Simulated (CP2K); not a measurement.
# 2-methylpyrrole: bond lengths and angles

2-methylpyrrole (C₅H₇N), its geometry optimised with PBE in CP2K. Hydrogen atoms carry no label.

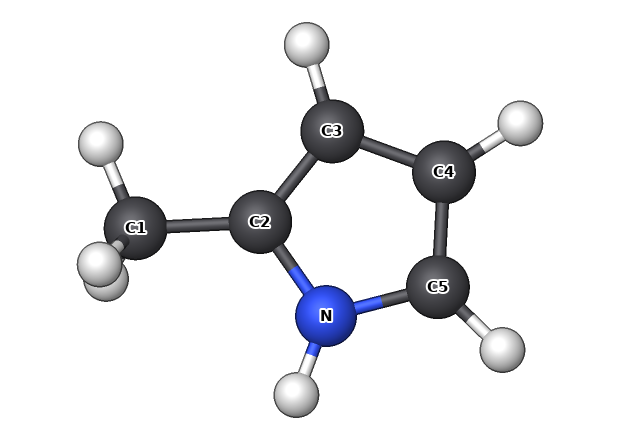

All atoms other than hydrogen lie in one plane, to within 0.01 Å. Among the bonds without hydrogen the shortest is a C–N bond with 1.382 Å, the longest a C–C bond with 1.494 Å.

```
 bond  length (Å)
C1–C2       1.494
C2–C3       1.387
 C2–N       1.382
C3–C4       1.427
C4–C5       1.382
 C5–N       1.383
```

| angle | degrees |
| --- | --- |
| C1–C2–C3 | 131.2 |
| C1–C2–N | 122.1 |
| C3–C2–N | 106.7 |
| C2–C3–C4 | 108.1 |
| C3–C4–C5 | 107.4 |
| C4–C5–N | 107.4 |
| C2–N–C5 | 110.5 |

Cost of the run (CP2K, relaxation, PBE, C5H7N, 13 atoms, basis TZV2P-MOLOPT): 3.1 min of wall time on 2 threads of Arm Neoverse V2, shared host.
